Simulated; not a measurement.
## Electronic structure of CHAlSeZn in real space

Input

```
crystal:
  periodic: [false, false, false]
  atoms:
    - {symbol: C, position_ang: [0.221391, 0.484374, -1.298039]}
    - {symbol: Al, position_ang: [1.691921, 1.153747, -0.068301]}
    - {symbol: Se, position_ang: [0.585749, -1.247874, -0.827445]}
    - {symbol: Zn, position_ang: [-0.475995, -2.124130, 1.650719]}
    - {symbol: H, position_ang: [-0.659956, 0.649754, -1.948594]}
basis:
  gaussian: {orbitals: def2-TZVPD}
hamiltonian: {xc: pbe0}
output: {forces: true, orbitals: {seedname: orbitals}}
```

Launched as:

```sh
dft run input.yaml --threads 1 --pin off --max-ram 2610MiB --events-out events.jsonl --progress --plain --runs-dir runs
```

Geometry: BLYP-D3(BJ)/def2-SVP.

Computed with isolated molecule in a Gaussian basis; Kohn-Sham density functional theory, functional PBE0.

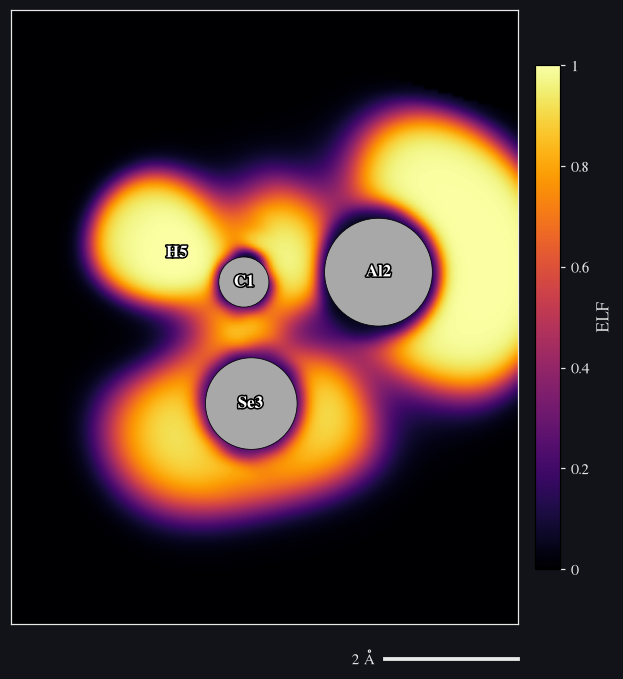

Figure 1. ELF on the plane of atoms C1, Al2 and Se3. Grey discs cover the atomic cores.

Question: What does the map show?

Answer: Atoms in the plane: C, Al, Se and H.
C–Se (1.83 Å): the ELF peaks at about 0.85 between the atoms: localised, covalent bonding.
C–Al (2.03 Å): the ELF peaks at about 0.95 in the valence shell of C, 0.7 Å from its nucleus, and is about 0.80 at the midpoint.
Al–Se (2.75 Å): the ELF peaks at about 0.55 in the valence shell of Se, 1.0 Å from its nucleus, and is about 0.30 at the midpoint.
C–H (1.11 Å): the ELF climbs to about 1 towards the hydrogen, as it does in any bond to H; a covalent bond by its length.
The ELF also peaks beside Se3, away from the bonds: lone-pair regions.

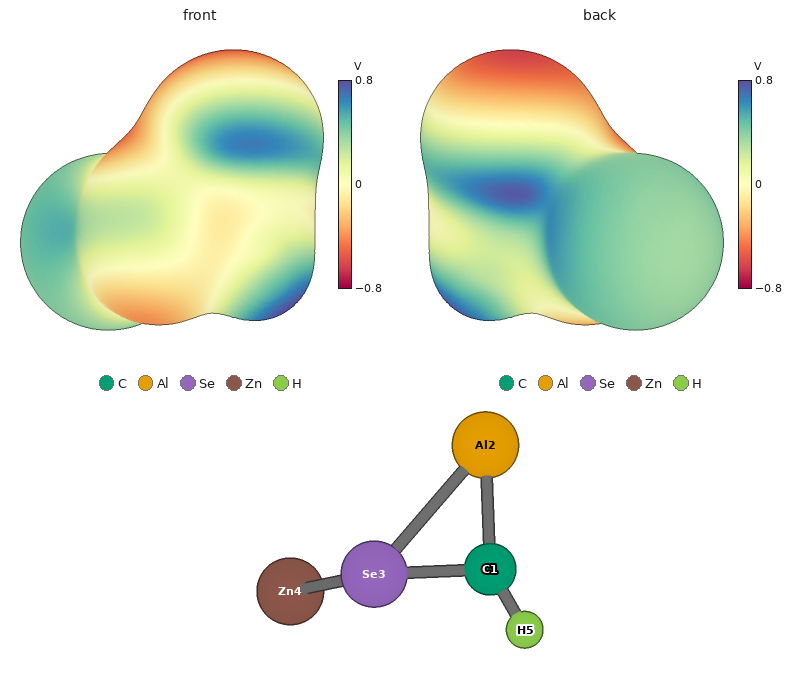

Figure 2. The electrostatic potential painted on the density surface at 0.001 e/bohr³, seen from the front and from behind; red is negative and blue positive. The bare structure is drawn below in the same view.

Question: Describe the electrostatic potential map.

Answer: The most negative region (about −0.6 V, or −14 kcal/mol for a unit charge) lies over C1, the most positive (about +0.8 V, or +18 kcal/mol for a unit charge) over Al2 and H5.

Question: How polar is the molecule by this calculation?

Answer: Its dipole moment is 1.22 D.

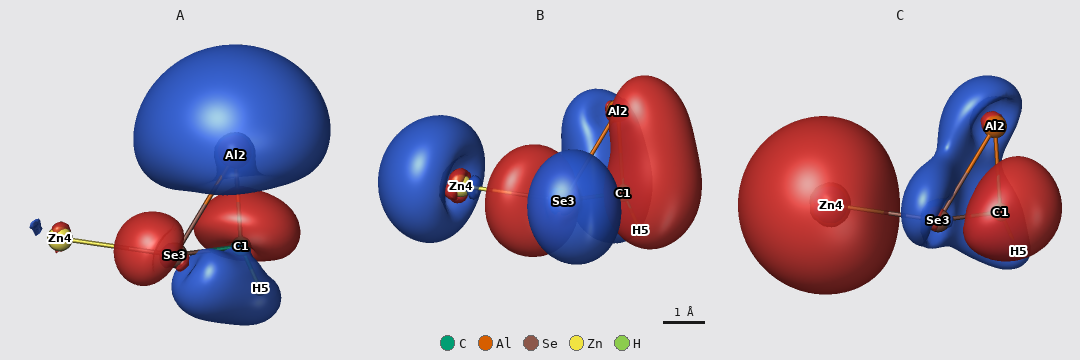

Figure 3. Three frontier orbitals at ±0.06 Å⁻³ᐟ² (blue and red are the two phases), in no order.

Question: Order the three orbitals by energy and name them.

Answer: C is the HOMO−1 (−6.38 eV). Its weight (Hirshfeld) is mainly on Zn4 (about 70 %), C1 (about 15 %), Se3 (about 10 %) and Al2 (about 5 %). A is the HOMO (−6.03 eV). Its weight (Hirshfeld) is mainly on Al2 (about 75 %), C1 (about 15 %) and Se3 (about 5 %). B is the LUMO (−3.24 eV). Its weight (Hirshfeld) is mainly on Se3 (about 35 %), C1 (about 30 %), Zn4 (about 20 %) and Al2 (about 15 %); π-antibonding (π*) across Se3–C1.

Question: What is the HOMO–LUMO gap?

Answer: 2.79 eV between the orbital energies.

Run time: the run behind this (5 atoms in its input) needed 31 s on one thread of Arm Neoverse N1. The host was shared, and the program was a development build.
